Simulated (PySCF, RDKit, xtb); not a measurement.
# Which structure has the formula CH5LiSn?, part 2 of 3

Only the formula CH5LiSn is given. Aim: find the structure of lowest free energy at 298.15 K, then its properties.

xtb, the unnamed code and PySCF; isolated molecules. The steps go on from the part before.

## Step 5: Third filter: density-functional geometries

3 candidates are relaxed at PBE0-D3(BJ)/def2-SVP (chosen among the lowest in one piece). The first, c254a:

start.xyz reads:

```xyz
8
CH5LiSn
C     -0.579250    -0.037782     0.926011
Li     1.890750     2.408543     0.566072
Sn    -0.253736     1.375753    -0.806680
H      0.207940     0.042730     1.675103
H     -0.609013    -1.074553     0.585887
H     -1.530612     0.165901     1.420383
H      0.322886     2.979017     0.481898
H      1.902520     1.284991    -0.629907
```

input.py reads:

```python
# CH5LiSn
from pyscf import gto, dft
from pyscf.geomopt.geometric_solver import kernel as optimise

mol = gto.Mole()
mol.atom = 'start.xyz'
mol.charge = 0
mol.ecp = {'Sn': 'def2-svp'}
mol.basis = 'def2-svp'
mol.verbose = 3
mol.max_memory = 3720
mol.build()

mf = dft.RKS(mol)
mf.xc = 'pbe0'
mf = mf.density_fit(auxbasis='def2-universal-jkfit')
mf.max_cycle = 100
mf.grids.level = 3
mf.conv_tol = 1e-09
mf.disp = 'd3bj'
converged, mol_eq = optimise(mf, maxsteps=120, convergence_set='GAU')
print('converged:', converged)
print(mol_eq.tostring())

mf.reset(mol_eq)
mol = mol_eq
mf.kernel()
if not mf.converged:
    mf = mf.newton().run(mf.mo_coeff, mf.mo_occ)
etot = mf.e_tot
print('Final energy', etot)
```

Run with:

```sh
$ OMP_NUM_THREADS=2 python input.py
```

The program printed:

```text
#|     Arguments passed to driver run_optimizer():      |#
convergence_set           GAU
maxiter                   120
----------------------------------------------------------
Custom engine selected.
Bonds will be generated from interatomic distances less than 1.20 times sum of covalent radii
24 internal coordinates being used (instead of 24 Cartesians)
Internal coordinate system (atoms numbered from 1):
Distance 1-3
Distance 1-4
Distance 1-5
Distance 1-6
Distance 2-3
Distance 2-7
Distance 2-8
Angle 3-1-4
Angle 3-1-5
Angle 3-1-6
Angle 4-1-5
Angle 4-1-6
Angle 5-1-6
Angle 3-2-8
Angle 7-2-8
Angle 1-3-2
Out-of-Plane 2-3-7-8
Dihedral 4-1-3-2
Dihedral 5-1-3-2
Dihedral 6-1-3-2
Dihedral 7-2-3-1
Dihedral 8-2-3-1
Translation-X 1-8
Translation-Y 1-8
Translation-Z 1-8
Rotation-A 1-8
Rotation-B 1-8
Rotation-C 1-8
> ===== Optimization Info: ====
> Job type: Energy minimization
> Maximum number of optimization cycles: 120
> Initial / maximum trust radius (Angstrom): 0.100 / 0.300
> Convergence Criteria:
> Will converge when all 5 criteria are reached:
>  |Delta-E| < 1.00e-06
>  RMS-Grad  < 3.00e-04
>  Max-Grad  < 4.50e-04
>  RMS-Disp  < 1.20e-03
>  Max-Disp  < 1.80e-03
> === End Optimization Info ===

Geometry optimization cycle 1
Cartesian coordinates (Angstrom)
 Atom        New coordinates             dX        dY        dZ
   C  -0.579250  -0.037782   0.926011    0.000000  0.000000  0.000000
  Li   1.890750   2.408543   0.566072    0.000000  0.000000  0.000000
  Sn  -0.253736   1.375753  -0.806680    0.000000  0.000000  0.000000
[... 4 lines of this table left out ...]
   H   1.902520   1.284991  -0.629907   -0.000000 -0.000000  0.000000

WARN: Mole.unit (angstrom) is changed to Bohr

converged SCF energy = -262.811527302006
--------------- DFRKS_Scanner gradients ---------------
         x                y                z
0 C    -0.0051963555    -0.0071756253     0.0046736383
1 Li    -0.0044942101    -0.0035548690    -0.0052116507
2 Sn    -0.0220317475    -0.0107438514    -0.0138433176
[... 4 lines of this table left out ...]
7 H     0.0188410302     0.0074710747     0.0068801500
----------------------------------------------
cycle 1: E = -262.811527302  dE = -262.812  norm(grad) = 0.0444206
Step    0 : Gradient = 1.571e-02/2.815e-02 (rms/max) Energy = -262.8115273020
Hessian Eigenvalues: 2.30000e-02 2.30000e-02 3.24562e-02 ... 3.46350e-01 3.46605e-01 3.48557e-01

Geometry optimization cycle 2
Cartesian coordinates (Angstrom)
 Atom        New coordinates             dX        dY        dZ
   C  -0.547717   0.012982   0.924249    0.031533  0.050764 -0.001762
  Li   1.871126   2.382997   0.613612   -0.019624 -0.025546  0.047540
  Sn  -0.233792   1.459205  -0.769513    0.019944  0.083452  0.037167
[... 4 lines of this table left out ...]
   H   1.858783   1.260359  -0.607305   -0.043737 -0.024632  0.022602
converged SCF energy = -262.818738492379
--------------- DFRKS_Scanner gradients ---------------
         x                y                z
0 C    -0.0032544212    -0.0023271133     0.0011848848
1 Li    -0.0041620178    -0.0019238803    -0.0047438324
2 Sn    -0.0117462295     0.0103944334     0.0053499862
[... 4 lines of this table left out ...]
7 H     0.0149148156     0.0038614827     0.0061059985
----------------------------------------------
cycle 2: E = -262.818738492  dE = -0.00721119  norm(grad) = 0.0284255
Step    1 : Displace = 1.051e-01/2.416e-01 (rms/max) Trust = 1.000e-01 (=) Grad = 1.005e-02/1.657e-02 (rms/max) E (change) = -262.8187384924 (-7.211e-03) Quality = 0.571
Hessian Eigenvalues: 2.29989e-02 2.30000e-02 3.29455e-02 ... 3.46466e-01 3.47921e-01 9.97350e-01

Geometry optimization cycle 3
Cartesian coordinates (Angstrom)
 Atom        New coordinates             dX        dY        dZ
   C  -0.509821   0.017414   0.909814    0.037896  0.004431 -0.014435
  Li   1.863156   2.335941   0.621032   -0.007970 -0.047057  0.007420
  Sn  -0.149927   1.404841  -0.812582    0.083865 -0.054365 -0.043070
[... 4 lines of this table left out ...]
   H   1.648837   1.201789  -0.595479   -0.209946 -0.058570  0.011826
converged SCF energy = -262.821830897076
--------------- DFRKS_Scanner gradients ---------------
         x                y                z
0 C    -0.0008964770    -0.0003255237    -0.0025927529
1 Li    -0.0037532227    -0.0021131487    -0.0052681155
2 Sn     0.0104524171    -0.0077723569    -0.0042729523
[... 4 lines of this table left out ...]
7 H    -0.0108014239     0.0046692873     0.0036508622
----------------------------------------------
cycle 3: E = -262.821830897  dE = -0.0030924  norm(grad) = 0.0225579
Step    2 : Displace = 1.067e-01/2.178e-01 (rms/max) Trust = 1.000e-01 (=) Grad = 7.975e-03/1.371e-02 (rms/max) E (change) = -262.8218308971 (-3.092e-03) Quality = 0.320
Hessian Eigenvalues: 2.29997e-02 2.30007e-02 3.30447e-02 ... 3.46468e-01 3.47904e-01 1.41659e+00

Geometry optimization cycle 4
Cartesian coordinates (Angstrom)
 Atom        New coordinates             dX        dY        dZ
   C  -0.514776   0.021029   0.922539   -0.004956  0.003615  0.012726
  Li   1.861435   2.338392   0.640276   -0.001722  0.002451  0.019244
[... 3 lines left out ...]
converged SCF energy = -262.824073782683
[... 20 lines left out ...]
converged SCF energy = -262.824403400271
[... 20 lines left out ...]
converged SCF energy = -262.82480819681
[... 20 lines left out ...]
converged SCF energy = -262.825155639268
[... 20 lines left out ...]
converged SCF energy = -262.825634777256
[... 20 lines left out ...]
converged SCF energy = -262.826864047115
[... 20 lines left out ...]
converged SCF energy = -262.792333360108
[... 21 lines left out ...]
converged SCF energy = -262.828319705688
[... 20 lines left out ...]
converged SCF energy = -262.826020359536
[... 20 lines left out ...]
converged SCF energy = -262.826440931071
[... 20 lines left out ...]
converged SCF energy = -262.828521425761
[... 20 lines left out ...]
converged SCF energy = -262.829758447988
[... 20 lines left out ...]
converged SCF energy = -262.83081531904
[... 20 lines left out ...]
converged SCF energy = -262.831213602719
[... 20 lines left out ...]
converged SCF energy = -262.831304083881
[... 20 lines left out ...]
converged SCF energy = -262.831318406545
[... 20 lines left out ...]
converged SCF energy = -262.831324493172
[... 6 lines left out ...]
7 H    -0.0000986677     0.0000045067    -0.0000702246
----------------------------------------------
cycle 20: E = -262.831324493  dE = -6.08663e-06  norm(grad) = 0.000939017
Step   19 : Displace = 5.570e-03/9.487e-03 (rms/max) Trust = 3.000e-01 (+) Grad = 3.320e-04/4.986e-04 (rms/max) E (change) = -262.8313244932 (-6.087e-06) Quality = 0.757
Hessian Eigenvalues: 1.35743e-02 2.21994e-02 4.25435e-02 ... 4.16483e-01 5.12446e-01 2.55559e+00

Geometry optimization cycle 21
Cartesian coordinates (Angstrom)
 Atom        New coordinates             dX        dY        dZ
   C  -0.356298   0.165941   0.939189   -0.001586 -0.000471  0.000428
  Li   1.376788   1.608553   1.019807    0.002286  0.002465 -0.001075
  Sn  -0.208217   1.551861  -0.916580    0.000352 -0.002058 -0.000532
[... 4 lines of this table left out ...]
   H   1.632025   1.261435  -0.794140    0.002129  0.002238  0.000720
converged SCF energy = -262.831328305323
--------------- DFRKS_Scanner gradients ---------------
         x                y                z
0 C    -0.0000520543    -0.0001906242    -0.0002009559
1 Li    -0.0000654900     0.0001270615     0.0000338180
2 Sn     0.0000415957     0.0000670999     0.0002407288
[... 4 lines of this table left out ...]
7 H     0.0000522697    -0.0000064611    -0.0001188326
----------------------------------------------
cycle 21: E = -262.831328305  dE = -3.81215e-06  norm(grad) = 0.000492328
Step   20 : Displace = 3.653e-03/4.968e-03 (rms/max) Trust = 3.000e-01 (=) Grad = 1.741e-04/2.818e-04 (rms/max) E (change) = -262.8313283053 (-3.812e-06) Quality = 1.248
Hessian Eigenvalues: 1.11948e-02 2.44325e-02 4.02948e-02 ... 4.25827e-01 5.58841e-01 2.29314e+00

Geometry optimization cycle 22
Cartesian coordinates (Angstrom)
 Atom        New coordinates             dX        dY        dZ
   C  -0.356951   0.166462   0.940426   -0.000653  0.000521  0.001237
  Li   1.374060   1.607269   1.020765   -0.002728 -0.001284  0.000958
  Sn  -0.209033   1.551061  -0.917296   -0.000816 -0.000801 -0.000717
[... 4 lines of this table left out ...]
   H   1.631551   1.263123  -0.791973   -0.000474  0.001688  0.002167
converged SCF energy = -262.831329599396
--------------- DFRKS_Scanner gradients ---------------
         x                y                z
0 C    -0.0000283055    -0.0001500693    -0.0000387973
1 Li    -0.0000599068    -0.0000015971     0.0000205799
2 Sn    -0.0000437129    -0.0000994000    -0.0000870369
[... 4 lines of this table left out ...]
7 H     0.0000719305     0.0000014126    -0.0000640816
----------------------------------------------
cycle 22: E = -262.831329599  dE = -1.29407e-06  norm(grad) = 0.000333615
Step   21 : Displace = 2.801e-03/3.597e-03 (rms/max) Trust = 3.000e-01 (=) Grad = 1.180e-04/1.742e-04 (rms/max) E (change) = -262.8313295994 (-1.294e-06) Quality = 0.854
Hessian Eigenvalues: 7.71192e-03 2.39961e-02 3.61831e-02 ... 5.16725e-01 5.51748e-01 3.13337e+00

Geometry optimization cycle 23
Cartesian coordinates (Angstrom)
 Atom        New coordinates             dX        dY        dZ
   C  -0.358181   0.166813   0.942033   -0.001230  0.000351  0.001607
  Li   1.373685   1.608572   1.021868   -0.000375  0.001303  0.001102
  Sn  -0.210343   1.550719  -0.916495   -0.001310 -0.000342  0.000802
[... 4 lines of this table left out ...]
   H   1.630032   1.264532  -0.789440   -0.001519  0.001409  0.002533
converged SCF energy = -262.831330305629
--------------- DFRKS_Scanner gradients ---------------
         x                y                z
0 C    -0.0000245524    -0.0000875096     0.0000179929
1 Li     0.0000697062    -0.0000069435     0.0000422894
2 Sn     0.0000297679     0.0000084879    -0.0001080801
[... 4 lines of this table left out ...]
7 H    -0.0000147910     0.0000066716    -0.0000160036
----------------------------------------------
cycle 23: E = -262.831330306  dE = -7.06234e-07  norm(grad) = 0.000215287
Step   22 : Displace = 2.509e-03/3.505e-03 (rms/max) Trust = 3.000e-01 (=) Grad = 7.612e-05/1.124e-04 (rms/max) E (change) = -262.8313303056 (-7.062e-07) Quality = 0.891
Hessian Eigenvalues: 6.63446e-03 2.32127e-02 3.30997e-02 ... 5.24311e-01 5.82762e-01 2.89338e+00

Geometry optimization cycle 24
Cartesian coordinates (Angstrom)
 Atom        New coordinates             dX        dY        dZ
   C  -0.359283   0.167285   0.943844   -0.001103  0.000472  0.001812
  Li   1.371802   1.609110   1.022964   -0.001883  0.000539  0.001096
  Sn  -0.212449   1.550928  -0.914889   -0.002106  0.000209  0.001606
[... 4 lines of this table left out ...]
   H   1.628210   1.264770  -0.787677   -0.001822  0.000238  0.001763
converged SCF energy = -262.831330295866
--------------- DFRKS_Scanner gradients ---------------
         x                y                z
0 C     0.0000150362    -0.0000052266    -0.0000108532
1 Li     0.0000655484    -0.0000317649     0.0000231484
2 Sn     0.0000012996     0.0000378388    -0.0000487548
[... 4 lines of this table left out ...]
7 H     0.0000185726    -0.0000090011     0.0000133887
----------------------------------------------
cycle 24: E = -262.831330296  dE = 9.76343e-09  norm(grad) = 0.000125566
Step   23 : Displace = 1.222e-03/1.874e-03 (rms/max) Trust = 3.000e-01 (=) Grad = 4.439e-05/7.643e-05 (rms/max) E (change) = -262.8313302959 (+9.763e-09) Quality = -0.027
Hessian Eigenvalues: 5.09151e-03 1.86349e-02 2.70672e-02 ... 5.23793e-01 5.90227e-01 3.13989e+00

Geometry optimization cycle 25
Cartesian coordinates (Angstrom)
 Atom        New coordinates             dX        dY        dZ
   C  -0.360343   0.167743   0.945412   -0.001059  0.000458  0.001568
  Li   1.370259   1.609676   1.023737   -0.001542  0.000565  0.000773
  Sn  -0.214491   1.551095  -0.913308   -0.002042  0.000167  0.001581
[... 4 lines of this table left out ...]
   H   1.626064   1.264683  -0.786643   -0.002146 -0.000087  0.001034
converged SCF energy = -262.831330198505
--------------- DFRKS_Scanner gradients ---------------
         x                y                z
0 C     0.0000371108     0.0000496940    -0.0000259198
1 Li     0.0000442363    -0.0000352549     0.0000011195
2 Sn     0.0000103160     0.0000074998    -0.0000037880
[... 4 lines of this table left out ...]
7 H     0.0000020159    -0.0000046364     0.0000303288
----------------------------------------------
cycle 25: E = -262.831330199  dE = 9.73614e-08  norm(grad) = 0.000123621
Step   24 : Displace = 5.936e-04/9.401e-04 (rms/max) Trust = 6.109e-04 (-) Grad = 4.371e-05/6.722e-05 (rms/max) E (change) = -262.8313301985 (+9.736e-08) Quality = -0.290
Hessian Eigenvalues: 5.09151e-03 1.86349e-02 2.70672e-02 ... 5.23793e-01 5.90227e-01 3.13989e+00
Converged! =D

converged: True
C          -0.36034264        0.16774317        0.94541245
Li          1.37025935        1.60967552        1.02373660
Sn         -0.21449053        1.55109457       -0.91330795
[... 4 lines of this table left out ...]
H           1.62606416        1.26468328       -0.78664292
converged SCF energy = -262.83133019853
Final energy -262.83133019853045
```

It took 4.2 min on 2 threads of Intel Xeon at 2.50GHz (Skylake/Cascade Lake), shared host; peak memory 0.77 GiB.

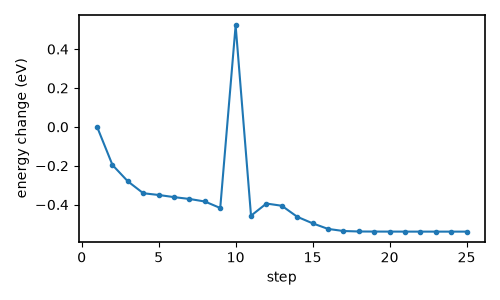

Energy along the run, all evaluated steps.

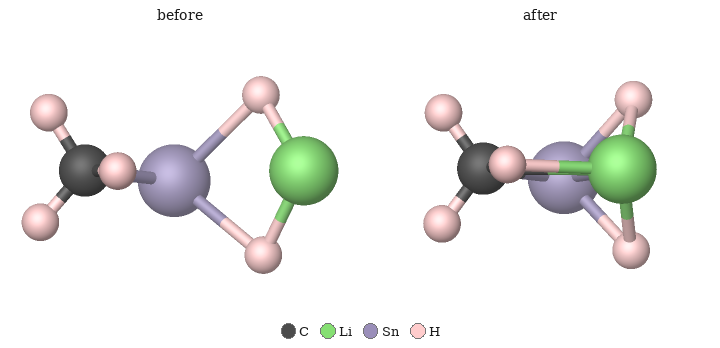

Before and after, at one scale.

After the run. Bond lengths: C1–Sn3 2.322 Å, C1–H4 1.116 Å, C1–H5 1.101 Å, C1–H6 1.101 Å, Sn3–H7 1.867 Å, Sn3–H8 1.867 Å. Some angles: C1–Sn3–H7 85.2°, C1–Sn3–H8 85.2°, Sn3–C1–H4 125.9°, Sn3–C1–H5 106.4°, Sn3–C1–H6 106.4°, H7–Sn3–H8 80.6°, H4–C1–H5 104.7°. H7 bridges Li2 and Sn3 (1.863 and 1.867 Å); H8 bridges Li2 and Sn3 (1.861 and 1.867 Å).

## Step 6: The relaxed candidates

| label | spin | r2SCAN-D4/def2-SVP (kcal/mol) | PBE0-D3(BJ)/def2-SVP, relaxed (kcal/mol) | time | note |
| --- | --- | --- | --- | --- | --- |
| c254a | singlet | 0.0 | 0.0 | 4.2 min | H-bridged |
| c959 | singlet | 42.2 | 0.0 | 8.6 min | same minimum as c254a |
| c878a | singlet | 2.1 | 12.8 | 1.8 min |  |

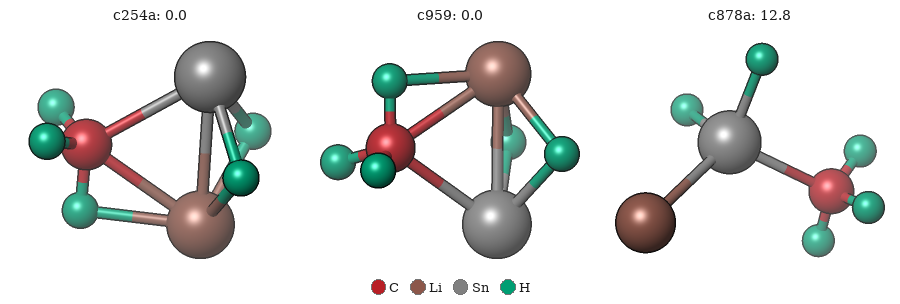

The relaxed structures, with energies at PBE0-D3(BJ)/def2-SVP in kcal/mol.

## Step 7: Harmonic analysis of the finalists

The lowest few go on as finalists. In this search the thermal terms come from GFN2-xTB at its own nearest minimum. The first, c254a:

start.xyz reads:

```xyz
8
c254a
C     -0.360343     0.167743     0.945412
Li     1.370259     1.609676     1.023737
Sn    -0.214491     1.551095    -0.913308
H      0.329175     0.175789     1.822348
H     -0.321294    -0.865838     0.568261
H     -1.360844     0.329641     1.375214
H      0.220022     2.890812     0.311517
H      1.626064     1.264683    -0.786643
```

Run with:

```sh
$ xtb start.xyz --gfn 2 --ohess tight
```

The program printed (excerpt; [...] marks lines left out):

```text
[...]
         ::                     SUMMARY                     ::
         :::::::::::::::::::::::::::::::::::::::::::::::::::::
         :: total energy              -7.072062852560 Eh    ::
         :: gradient norm              0.000115955040 Eh/a0 ::
         :: HOMO-LUMO gap              4.051707879544 eV    ::
         ::.................................................::
         :: SCC energy                -7.131152485213 Eh    ::
         :: -> isotropic ES            0.024458562532 Eh    ::
         :: -> anisotropic ES          0.012277679403 Eh    ::
         :: -> anisotropic XC          0.003359780554 Eh    ::
         :: -> dispersion             -0.005466868973 Eh    ::
         :: repulsion energy           0.059089632653 Eh    ::
         :: add. restraining           0.000000000000 Eh    ::
         :: total charge              -0.000000000000 e     ::
         :::::::::::::::::::::::::::::::::::::::::::::::::::::
[...]
          | TOTAL ENERGY               -7.072062852556 Eh   |
          | TOTAL ENTHALPY             -7.021405339669 Eh   |
          | TOTAL FREE ENERGY          -7.059756842789 Eh   |
          | GRADIENT NORM               0.000115926104 Eh/α |
[...]
```

## Step 8: Zero-point energy and free-energy terms

As xtb prints them, at 298.15 K, with its own treatment of low modes:

| label | SMILES | spin | lowest mode (cm⁻¹) | zero-point (kcal/mol) | G − E (kcal/mol) |
| --- | --- | --- | --- | --- | --- |
| c254a | [H]1[CH2][Sn]2[H][Li]1[H]2 ‡ | singlet | 83 | 27.0 | 7.7 |
| c878a | [Li][SnH2][CH3] | singlet | 38 | 29.9 | 10.7 |

‡ marks the bonded skeleton alone, with all bonds drawn single: no Lewis structure was assigned that passes a check against the bond lengths.

## Step 9: Energies at the top level

Single points at CCSD(T)/def2-TZVP on the refined geometries decide the order.

c254a, CCSD(T)/def2-TZVP:

job.py reads:

```python
from pyscf import gto, cc

molecule = gto.M(
    atom='''
C     -0.360343     0.167743     0.945412
Li     1.370259     1.609676     1.023737
Sn    -0.214491     1.551095    -0.913308
H      0.329175     0.175789     1.822348
H     -0.321294    -0.865838     0.568261
H     -1.360844     0.329641     1.375214
H      0.220022     2.890812     0.311517
H      1.626064     1.264683    -0.786643
''',
    ecp={'Sn': 'def2-svp'},
    basis='def2-tzvp',
    max_memory=3720,
    verbose=3,
)

mf = molecule.RHF()
mf.max_cycle = 100
mf.conv_tol = 1e-09
mf.kernel()
if not mf.converged:
    mf = mf.newton().run(mf.mo_coeff, mf.mo_occ)

mycc = cc.CCSD(mf, frozen=5)
mycc.kernel()
e_t = mycc.ccsd_t()
etot = mycc.e_tot + e_t
print('E(%s) = %.9f' % ('CCSD(T)', etot))
```

Run with:

```sh
$ OMP_NUM_THREADS=2 python job.py
```

The program printed:

```text
converged SCF energy = -261.58355614545
E(CCSD) = -262.1628145275549  E_corr = -0.5792583821046784
CCSD(T) correction = -0.0175362917080762
E(CCSD(T)) = -262.180350819
```

It took 2.3 min on 2 threads of Intel Xeon at 2.50GHz (Skylake/Cascade Lake), shared host; peak memory 1.4 GiB.

## Step 10: c878a at CCSD(T)/def2-TZVP

job.py reads:

```python
from pyscf import gto, cc

mol = gto.Mole()
mol.atom = '''
C        0.255324       0.289491       1.558222
Li      -2.057854       2.671746      -0.946203
Sn       0.157740       1.377556      -0.342228
H        1.608979       2.345650      -0.275961
H        0.648621       0.148899      -1.481585
H        1.237262      -0.193232       1.665866
H        0.105410       0.980138       2.401097
H       -0.525765      -0.484199       1.594069
'''
mol.max_memory = 3720
mol.ecp = {'Sn': 'def2-svp'}
mol.spin = 0
mol.basis = 'def2-tzvp'
mol.verbose = 3
mol.build()

mf = mol.RHF()
mf.conv_tol = 1e-09
mf.max_cycle = 100
mf.kernel()
if not mf.converged:
    mf = mf.newton().run(mf.mo_coeff, mf.mo_occ)

mycc = cc.CCSD(mf, frozen=5)
mycc.kernel()
e_t = mycc.ccsd_t()
e_tot = mycc.e_tot + e_t
print(f'total energy: {e_tot:.8f} hartree')
```

Run with:

```sh
$ OMP_NUM_THREADS=2 python job.py
```

The program printed:

```text
converged SCF energy = -261.576141965133
E(CCSD) = -262.1500728844269  E_corr = -0.5739309192935497
CCSD(T) correction = -0.0169273035686805
total energy: -262.16700019 hartree
```

Run time: 2.5 min. Hardware: 2 threads of Intel Xeon at 2.50GHz (Skylake/Cascade Lake), shared host; peak memory 1.4 GiB.

(Part 2 of 3 ends here.)
